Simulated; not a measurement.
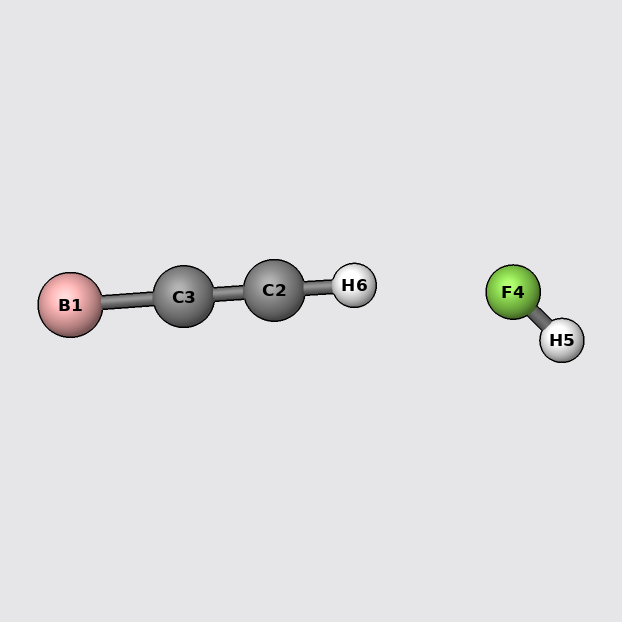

The questions are on Mulliken charges. The geometry was computed by an optimisation with PBE0-D4/def2-TZVP. No frequency run is at hand to confirm it as a minimum. Level of theory: RKS PBE0-D4/def2-TZVP.

Give the Mulliken charges atom by atom.

| atom | value (e) |
| --- | --- |
| B1 | −0.14 |
| C2 | −0.20 |
| C3 | 0.13 |
| F4 | −0.39 |
| H5 | 0.41 |
| H6 | 0.19 |

Mulliken values depend strongly on the basis set and can even reverse the polarity of a bond.

Time and hardware: the PBE0-D4/def2-TZVP run behind this (6 atoms in its input) needed 19 s of wall time on 2 threads of Arm Neoverse V1. The host was shared, so the time is rough. The program was a development build.
